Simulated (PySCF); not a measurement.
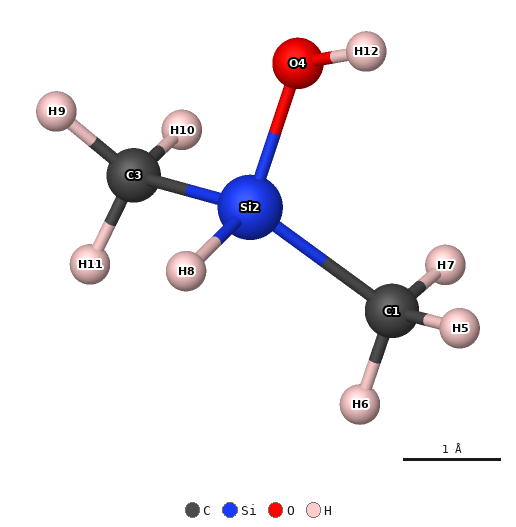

**Figure 1.** The starting structure (ball-and-stick view, seen at a tilt; atoms are numbered from 1 in the order of the input).

# Run report: C₂H₈OSi, geometry relaxation

System: C₂H₈OSi (dimethylsilanol), SMILES C[SiH](C)O.
Method: PBE0/pcSseg-1 tight geometry optimisation and Hessian, gas phase (PySCF 2.14.0).

### Input file
```
{"job": {"xc": "PBE0", "basis": "pcSseg-1", "grid": 2, "temperatures": [700, 1000], "kind": "geom"}, "charge": 0, "multiplicity": 1}
C     -1.496727    -0.577160    -0.217042
Si     0.116877     0.413735    -0.397151
C      1.570760    -0.471887     0.430452
O      0.026096     1.842094     0.389975
H     -2.334502    -0.062915    -0.680862
H     -1.417533    -1.552028    -0.686392
H     -1.750935    -0.737750     0.827471
H      0.369950     0.659133    -1.825268
H      2.471834     0.130152     0.374417
H      1.372111    -0.667507     1.480036
H      1.776425    -1.422516    -0.050978
H     -0.699562     2.443905     0.251234
```

The first line tells a small driver script what to run in PySCF; the rest is the geometry in Å.

Machine: 1 CPU thread, shared host.

Launch command:
```bash
OMP_NUM_THREADS=1 python <driver script> task.json out
```

### What the program printed
```
step   0  E = -12121.8965619 eV  max force = 1.33211
step   1  E = -12121.9558555 eV  max force = 0.54073
step   2  E = -12121.9524514 eV  max force = 0.30008
step   3  E = -12121.9559137 eV  max force = 0.55461
step   4  E = -12121.9618766 eV  max force = 0.29293
step   5  E = -12121.9642569 eV  max force = 0.04449
step   6  E = -12121.9648036 eV  max force = 0.14799
step   7  E = -12121.9650625 eV  max force = 0.04371
step   8  E = -12121.9652341 eV  max force = 0.03780
step   9  E = -12121.9654621 eV  max force = 0.06448
step  10  E = -12121.9655646 eV  max force = 0.01415
step  11  E = -12121.9656120 eV  max force = 0.00751
step  12  E = -12121.9656188 eV  max force = 0.00580
step  13  E = -12121.9656196 eV  max force = 0.00192
step  14  E = -12121.9656200 eV  max force = 0.00038
step  15  E = -12121.9656200 eV  max force = 0.00038
step  16  E = -12121.9656201 eV  max force = 0.00021
harmonic wavenumbers (cm-1): 143.6 169.4 188.8 225.5 247.0 278.9 614.4 645.8 697.5 724.6 762.6 818.3 837.4 867.4 927.5 953.4 1283.5 1289.6 1442.9 1446.0 1451.6 1458.2 2203.5 3042.3 3051.0 3129.4 3135.5 3140.6 3146.6 3897.3
```

### Trajectory as extended XYZ (Å, eV, eV/Å), 17 frames, from step=0 to step=16
```
12
Properties=species:S:1:pos:R:3:forces:R:3 step=0 energy=-12121.89656
C    -1.4967   -0.5772   -0.2170    0.6636   0.4693  -0.0674
Si    0.1169    0.4137   -0.3972   -0.0294  -1.3321   0.4266
C     1.5708   -0.4719    0.4305   -0.6289   0.2962  -0.4925
O     0.0261    1.8421    0.3900    0.2175   0.7440   0.6679
H    -2.3345   -0.0629   -0.6809   -0.2645   0.1720  -0.1762
H    -1.4175   -1.5520   -0.6864    0.0532  -0.3714  -0.2140
H    -1.7509   -0.7378    0.8275   -0.0195  -0.0231   0.3445
H     0.3700    0.6591   -1.8253    0.0969  -0.0434  -0.4573
H     2.4718    0.1302    0.3744    0.2947   0.2334  -0.0462
H     1.3721   -0.6675    1.4800   -0.1473  -0.0206   0.3251
H     1.7764   -1.4225   -0.0510    0.0885  -0.3543  -0.1798
H    -0.6996    2.4439    0.2512   -0.3246   0.2299  -0.1308
12
Properties=species:S:1:pos:R:3:forces:R:3 step=1 energy=-12121.95586
C    -1.4738   -0.5733   -0.2121   -0.0080  -0.0592   0.0740
Si    0.1135    0.4179   -0.3403   -0.0174  -0.1093  -0.1738
C     1.5582   -0.4799    0.4237    0.0088   0.0593   0.1201
O    -0.0216    1.8807    0.4597   -0.4804   0.4064  -0.2295
H    -2.3308   -0.0406   -0.6461    0.0478  -0.0069   0.0140
H    -1.3884   -1.5318   -0.7454    0.0216   0.0854   0.0312
H    -1.7205   -0.7993    0.8352    0.0135   0.0244  -0.0721
H     0.3915    0.6409   -1.7978   -0.0307   0.0535   0.0591
H     2.4848    0.1008    0.3257   -0.0670  -0.0199  -0.0039
H     1.3879   -0.6511    1.4949    0.0177  -0.0071  -0.0397
H     1.7248   -1.4559   -0.0509   -0.0466   0.0571  -0.0037
H    -0.7207    2.4890    0.1494    0.5407  -0.4836   0.2243
12
Properties=species:S:1:pos:R:3:forces:R:3 step=2 energy=-12121.95245
C    -1.4646   -0.5457   -0.2056   -0.2182  -0.0583   0.0012
Si    0.1298    0.4086   -0.3798    0.0115   0.3001  -0.1113
C     1.5543   -0.4825    0.4094    0.1327  -0.0742   0.1193
O     0.0307    1.8989    0.3907   -0.1305  -0.1564  -0.0571
H    -2.3002   -0.0544   -0.7283    0.0964  -0.0573   0.0683
H    -1.3659   -1.5531   -0.6371   -0.0056   0.0887   0.0386
H    -1.7521   -0.6607    0.8496    0.0271  -0.0106  -0.0830
H     0.3943    0.6093   -1.8461   -0.0144  -0.0166   0.1323
H     2.4667    0.1274    0.3754   -0.0473  -0.0423  -0.0012
H     1.3411   -0.7032    1.4651    0.0241   0.0279  -0.0870
H     1.7679   -1.4344   -0.0967   -0.0270   0.0818   0.0173
H    -0.7971    2.3870    0.2994    0.1512  -0.0825  -0.0376
12
Properties=species:S:1:pos:R:3:forces:R:3 step=3 energy=-12121.95591
C    -1.4709   -0.5658   -0.2164   -0.0096  -0.0406  -0.0069
Si    0.1213    0.4034   -0.3821    0.0006   0.0709   0.1032
C     1.5498   -0.4701    0.4301    0.0204  -0.0413  -0.0483
O     0.0169    1.8737    0.4067    0.5386  -0.4192   0.1508
H    -2.3297   -0.0192   -0.6272    0.0118  -0.0203   0.0032
H    -1.4042   -1.5186   -0.7597   -0.0111   0.0369   0.0223
H    -1.6910   -0.7955    0.8343    0.0010   0.0143  -0.0334
H     0.3915    0.6210   -1.8367    0.0033  -0.0132  -0.0083
H     2.4706    0.1175    0.3395   -0.0022  -0.0058   0.0017
H     1.3558   -0.6231    1.4987   -0.0077   0.0047  -0.0204
H     1.7308   -1.4510   -0.0266    0.0095   0.0091   0.0098
H    -0.7363    2.4249    0.2352   -0.5546   0.4045  -0.1738
12
Properties=species:S:1:pos:R:3:forces:R:3 step=4 energy=-12121.96188
C    -1.4765   -0.5700   -0.2074    0.1903   0.0996  -0.0302
Si    0.1160    0.4107   -0.3611   -0.0083  -0.2323   0.0906
C     1.5568   -0.4773    0.4234   -0.1309   0.0676  -0.0962
O    -0.0017    1.8638    0.4444   -0.1846   0.2929   0.0088
H    -2.3231   -0.0488   -0.6620   -0.0982   0.0690  -0.0573
H    -1.3886   -1.5377   -0.7083    0.0119  -0.1270  -0.0691
H    -1.7264   -0.7589    0.8396   -0.0205  -0.0187   0.1320
H     0.3828    0.6473   -1.8089    0.0092   0.0136  -0.0965
H     2.4689    0.1220    0.3595    0.0665   0.0527  -0.0112
H     1.3626   -0.6769    1.4807   -0.0206  -0.0214   0.0974
H     1.7480   -1.4330   -0.0732    0.0192  -0.0838  -0.0327
H    -0.7139    2.4561    0.1693    0.1659  -0.1123   0.0643
12
Properties=species:S:1:pos:R:3:forces:R:3 step=5 energy=-12121.96426
C    -1.4691   -0.5689   -0.2104    0.0053   0.0050   0.0112
Si    0.1180    0.4124   -0.3599   -0.0050  -0.0185  -0.0278
C     1.5520   -0.4773    0.4250    0.0095   0.0211   0.0054
O     0.0005    1.8782    0.4341    0.0358  -0.0445   0.0444
H    -2.3225   -0.0400   -0.6518   -0.0095   0.0065  -0.0065
H    -1.3840   -1.5316   -0.7302    0.0066  -0.0051  -0.0048
H    -1.7129   -0.7769    0.8384   -0.0017  -0.0008   0.0082
H     0.3858    0.6417   -1.8143   -0.0006   0.0012  -0.0015
H     2.4738    0.1099    0.3413   -0.0058  -0.0034   0.0010
H     1.3650   -0.6542    1.4907    0.0011  -0.0037   0.0027
H     1.7280   -1.4479   -0.0540   -0.0042   0.0032  -0.0026
H    -0.7299    2.4519    0.1870   -0.0316   0.0391  -0.0297
12
Properties=species:S:1:pos:R:3:forces:R:3 step=6 energy=-12121.96480
C    -1.4703   -0.5739   -0.2073   -0.0393  -0.0106  -0.0013
Si    0.1131    0.4108   -0.3570    0.0046   0.0321  -0.0133
C     1.5496   -0.4767    0.4235    0.0166  -0.0205   0.0118
O    -0.0009    1.8726    0.4476   -0.1480   0.0963  -0.0574
H    -2.3245   -0.0513   -0.6571    0.0181  -0.0082   0.0089
H    -1.3790   -1.5406   -0.7200    0.0019   0.0124   0.0077
H    -1.7185   -0.7744    0.8425    0.0061   0.0008  -0.0125
H     0.3761    0.6490   -1.8121   -0.0013   0.0000   0.0180
H     2.4661    0.1201    0.3552   -0.0014   0.0008  -0.0014
H     1.3579   -0.6734    1.4854    0.0009   0.0050  -0.0105
H     1.7374   -1.4383   -0.0694   -0.0011   0.0060   0.0026
H    -0.7023    2.4733    0.1646    0.1430  -0.1142   0.0472
12
Properties=species:S:1:pos:R:3:forces:R:3 step=7 energy=-12121.96506
C    -1.4716   -0.5733   -0.2088    0.0006   0.0077  -0.0097
Si    0.1131    0.4109   -0.3575    0.0022   0.0101   0.0061
C     1.5511   -0.4769    0.4217   -0.0005  -0.0075   0.0007
O    -0.0021    1.8698    0.4508   -0.0437   0.0259  -0.0104
H    -2.3220   -0.0564   -0.6703   -0.0014   0.0050   0.0003
H    -1.3757   -1.5447   -0.7097    0.0014  -0.0120  -0.0056
H    -1.7266   -0.7622    0.8407    0.0004  -0.0052   0.0138
H     0.3771    0.6518   -1.8111   -0.0017   0.0017   0.0027
H     2.4685    0.1177    0.3472   -0.0006   0.0019  -0.0012
H     1.3623   -0.6675    1.4848    0.0010   0.0003  -0.0010
H     1.7348   -1.4411   -0.0673    0.0010   0.0000   0.0003
H    -0.7039    2.4691    0.1754    0.0412  -0.0280   0.0039
12
Properties=species:S:1:pos:R:3:forces:R:3 step=8 energy=-12121.96523
C    -1.4713   -0.5747   -0.2088    0.0108   0.0006   0.0010
Si    0.1128    0.4115   -0.3566   -0.0028  -0.0106   0.0024
C     1.5504   -0.4772    0.4232   -0.0059   0.0091  -0.0029
O    -0.0045    1.8707    0.4497   -0.0369   0.0316   0.0014
H    -2.3238   -0.0526   -0.6604   -0.0050   0.0015  -0.0006
H    -1.3779   -1.5416   -0.7195   -0.0011  -0.0008  -0.0013
H    -1.7201   -0.7737    0.8408    0.0001  -0.0005  -0.0006
H     0.3774    0.6529   -1.8095   -0.0004   0.0008  -0.0050
H     2.4682    0.1166    0.3470    0.0023   0.0008  -0.0003
H     1.3620   -0.6653    1.4867    0.0006  -0.0017   0.0049
H     1.7328   -1.4423   -0.0641    0.0005  -0.0035  -0.0025
H    -0.7010    2.4729    0.1675    0.0378  -0.0272   0.0036
12
Properties=species:S:1:pos:R:3:forces:R:3 step=9 energy=-12121.96546
C    -1.4714   -0.5792   -0.2094    0.0094  -0.0037   0.0085
Si    0.1099    0.4121   -0.3531   -0.0027  -0.0202  -0.0028
C     1.5488   -0.4767    0.4246   -0.0026   0.0109  -0.0039
O    -0.0104    1.8687    0.4572   -0.0627   0.0645  -0.0143
H    -2.3265   -0.0541   -0.6529   -0.0008  -0.0049   0.0019
H    -1.3774   -1.5417   -0.7291   -0.0033   0.0106   0.0040
H    -1.7154   -0.7880    0.8397   -0.0008   0.0019  -0.0133
H     0.3737    0.6600   -1.8051    0.0013   0.0013  -0.0059
H     2.4674    0.1152    0.3427   -0.0017  -0.0033   0.0012
H     1.3637   -0.6603    1.4895    0.0011  -0.0021   0.0023
H     1.7272   -1.4442   -0.0597    0.0001   0.0002  -0.0001
H    -0.6848    2.4856    0.1516    0.0626  -0.0551   0.0224
12
Properties=species:S:1:pos:R:3:forces:R:3 step=10 energy=-12121.96556
C    -1.4716   -0.5801   -0.2078   -0.0028  -0.0071   0.0054
Si    0.1090    0.4110   -0.3532   -0.0009  -0.0019  -0.0017
C     1.5479   -0.4762    0.4254   -0.0093   0.0020  -0.0008
O    -0.0115    1.8688    0.4557   -0.0122   0.0124   0.0009
H    -2.3287   -0.0521   -0.6445    0.0054  -0.0082   0.0031
H    -1.3806   -1.5399   -0.7330   -0.0034   0.0108   0.0051
H    -1.7112   -0.7943    0.8413   -0.0001   0.0030  -0.0141
H     0.3723    0.6584   -1.8057    0.0009   0.0000  -0.0007
H     2.4638    0.1204    0.3524    0.0104   0.0048  -0.0016
H     1.3589   -0.6689    1.4879   -0.0010   0.0003   0.0060
H     1.7334   -1.4393   -0.0645    0.0010  -0.0059  -0.0041
H    -0.6769    2.4894    0.1420    0.0121  -0.0103   0.0026
12
Properties=species:S:1:pos:R:3:forces:R:3 step=11 energy=-12121.96561
C    -1.4709   -0.5821   -0.2092    0.0009   0.0037  -0.0018
Si    0.1076    0.4126   -0.3507   -0.0003   0.0007  -0.0010
C     1.5472   -0.4762    0.4248    0.0075   0.0005   0.0011
O    -0.0155    1.8677    0.4632    0.0014  -0.0055  -0.0010
H    -2.3275   -0.0584   -0.6510   -0.0034   0.0019  -0.0021
H    -1.3757   -1.5430   -0.7308    0.0013  -0.0032  -0.0024
H    -1.7149   -0.7934    0.8389   -0.0006  -0.0016   0.0056
H     0.3711    0.6663   -1.8023   -0.0002  -0.0012   0.0018
H     2.4665    0.1146    0.3411   -0.0043  -0.0032   0.0013
H     1.3643   -0.6599    1.4903    0.0000   0.0001  -0.0036
H     1.7240   -1.4443   -0.0595   -0.0010   0.0048   0.0024
H    -0.6715    2.4933    0.1409   -0.0013   0.0031  -0.0003
12
Properties=species:S:1:pos:R:3:forces:R:3 step=12 energy=-12121.96562
C    -1.4716   -0.5821   -0.2087    0.0015   0.0001   0.0004
Si    0.1074    0.4119   -0.3507    0.0010   0.0005  -0.0016
C     1.5475   -0.4760    0.4249   -0.0017  -0.0003   0.0007
O    -0.0151    1.8673    0.4624   -0.0058   0.0056  -0.0026
H    -2.3283   -0.0577   -0.6496   -0.0009   0.0011  -0.0010
H    -1.3771   -1.5427   -0.7311    0.0005  -0.0012  -0.0008
H    -1.7149   -0.7942    0.8396   -0.0004  -0.0006   0.0016
H     0.3707    0.6644   -1.8025   -0.0001   0.0002   0.0001
H     2.4654    0.1171    0.3449    0.0005   0.0009  -0.0001
H     1.3629   -0.6634    1.4893    0.0000  -0.0001   0.0009
H     1.7274   -1.4420   -0.0618    0.0001  -0.0008  -0.0003
H    -0.6695    2.4945    0.1392    0.0053  -0.0053   0.0027
12
Properties=species:S:1:pos:R:3:forces:R:3 step=13 energy=-12121.96562
C    -1.4714   -0.5820   -0.2088   -0.0007  -0.0012   0.0003
Si    0.1076    0.4120   -0.3510    0.0000  -0.0003   0.0009
C     1.5474   -0.4759    0.4251    0.0000  -0.0002  -0.0004
O    -0.0149    1.8675    0.4619    0.0015  -0.0014   0.0008
H    -2.3284   -0.0570   -0.6487    0.0009  -0.0007   0.0002
H    -1.3773   -1.5421   -0.7323   -0.0001   0.0012   0.0006
H    -1.7141   -0.7951    0.8395    0.0002   0.0003  -0.0017
H     0.3709    0.6641   -1.8028    0.0002   0.0002  -0.0002
H     2.4656    0.1166    0.3443   -0.0003   0.0000   0.0002
H     1.3630   -0.6622    1.4897   -0.0001   0.0001   0.0001
H     1.7267   -1.4425   -0.0608    0.0002   0.0000   0.0002
H    -0.6703    2.4938    0.1398   -0.0018   0.0019  -0.0011
12
Properties=species:S:1:pos:R:3:forces:R:3 step=14 energy=-12121.96562
C    -1.4714   -0.5822   -0.2087   -0.0001   0.0002  -0.0004
Si    0.1075    0.4121   -0.3509   -0.0001  -0.0001   0.0002
C     1.5473   -0.4760    0.4250    0.0001   0.0002   0.0001
O    -0.0151    1.8675    0.4622   -0.0003   0.0001  -0.0001
H    -2.3283   -0.0575   -0.6491    0.0000  -0.0001  -0.0002
H    -1.3769   -1.5424   -0.7318    0.0002  -0.0002  -0.0002
H    -1.7143   -0.7948    0.8395    0.0000  -0.0001   0.0001
H     0.3708    0.6646   -1.8027    0.0001  -0.0001   0.0001
H     2.4655    0.1166    0.3443    0.0001   0.0001   0.0002
H     1.3629   -0.6625    1.4896   -0.0001   0.0001   0.0001
H     1.7267   -1.4424   -0.0611    0.0000   0.0001   0.0001
H    -0.6698    2.4943    0.1395    0.0002  -0.0002   0.0000
12
Properties=species:S:1:pos:R:3:forces:R:3 step=15 energy=-12121.96562
C    -1.4714   -0.5822   -0.2087   -0.0001   0.0002  -0.0004
Si    0.1075    0.4121   -0.3509   -0.0001  -0.0001   0.0002
C     1.5473   -0.4760    0.4250    0.0001   0.0002   0.0001
O    -0.0151    1.8675    0.4622   -0.0003   0.0001  -0.0001
H    -2.3283   -0.0575   -0.6491    0.0000  -0.0001  -0.0002
H    -1.3769   -1.5424   -0.7318    0.0002  -0.0002  -0.0002
H    -1.7143   -0.7948    0.8395    0.0000  -0.0001   0.0001
H     0.3708    0.6646   -1.8027    0.0001  -0.0001   0.0001
H     2.4655    0.1166    0.3443    0.0001   0.0001   0.0002
H     1.3629   -0.6625    1.4896   -0.0001   0.0001   0.0001
H     1.7267   -1.4424   -0.0611    0.0000   0.0001   0.0001
H    -0.6698    2.4943    0.1395    0.0002  -0.0002   0.0000
12
Properties=species:S:1:pos:R:3:forces:R:3 step=16 energy=-12121.96562
C    -1.4714   -0.5822   -0.2087    0.0000  -0.0001  -0.0001
Si    0.1075    0.4121   -0.3509    0.0000   0.0000   0.0000
C     1.5474   -0.4760    0.4250    0.0000   0.0001   0.0001
O    -0.0151    1.8675    0.4623   -0.0001   0.0000   0.0000
H    -2.3283   -0.0575   -0.6491    0.0001  -0.0001  -0.0002
H    -1.3770   -1.5424   -0.7318    0.0001  -0.0001  -0.0001
H    -1.7144   -0.7949    0.8395    0.0000  -0.0001  -0.0001
H     0.3707    0.6646   -1.8026    0.0001   0.0000   0.0000
H     2.4656    0.1166    0.3443    0.0000   0.0001   0.0002
H     1.3630   -0.6624    1.4896   -0.0001   0.0001   0.0001
H     1.7267   -1.4425   -0.0611    0.0001   0.0001   0.0002
H    -0.6697    2.4943    0.1394   -0.0001   0.0000  -0.0001
```

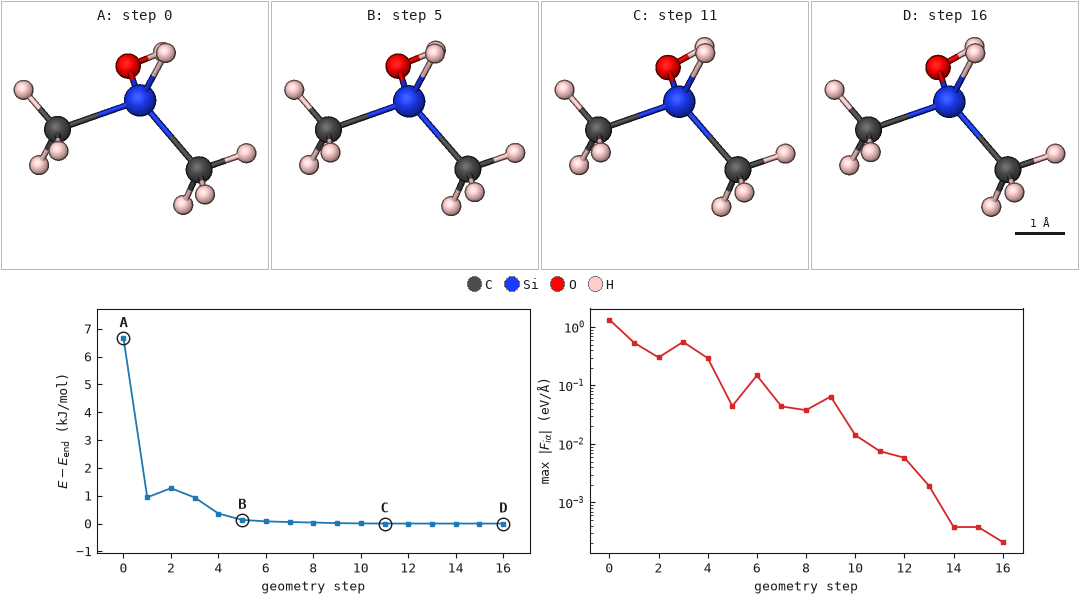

**Figure 2.** Frames of the relaxation (ball-and-stick view, seen at a tilt) above the curves, on which the letters mark them (steps are counted from 0).

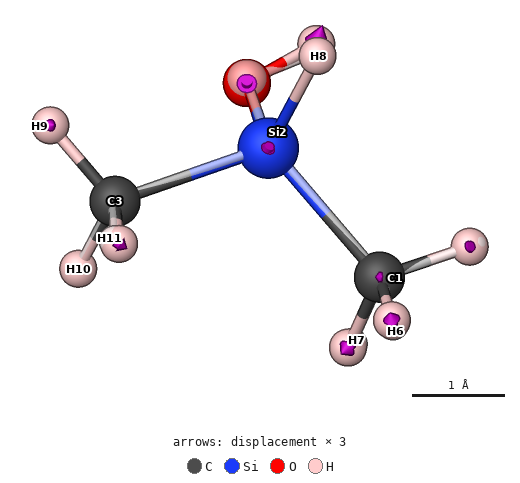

**Figure 3.** Start (faint) and end (solid) with the displacements as pink arrows, magnified 3 times (ball-and-stick view, seen at a tilt). The two geometries are laid on each other by the best rigid fit. The largest move after the best rigid fit is that of H12, 0.13 Å. By element the largest moves are H 0.13 Å, O 0.09 Å, Si 0.05 Å, C 0.03 Å. Distances before and after: Si2–O4 1.633 → 1.672 Å, Si2–C3 1.893 → 1.861 Å, C1–Si2 1.902 → 1.871 Å, Si2–H8 1.471 → 1.497 Å. Among the angles that change: Si2–O4–H12 121.6° → 117.0°. After 16 geometry steps the energy has fallen by 6.66 kJ/mol. The largest force component goes from 1.3 to 0.00021 eV/Å. (Atoms are counted from 1 in the order of the input.)

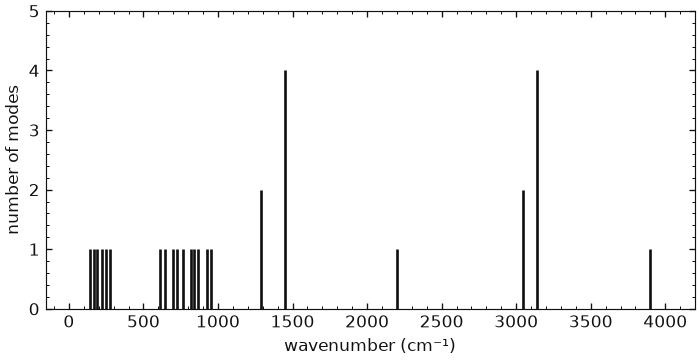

**Figure 4.** Harmonic vibrational wavenumbers from the force constants; neighbouring modes closer than 17 cm⁻¹ are counted in one stick. 30 modes from 144 to 3897 cm⁻¹, none imaginary.

### Results in brief

| quantity | value |
| --- | --- |
| outcome | converged |
| wavenumbers, lowest and highest | 144 and 3897 cm⁻¹ |
| wall time | 9.4 min |
| peak memory | 0.62 GiB |

Hardware used: one thread of Arm Neoverse V1. The machine was shared with other jobs.
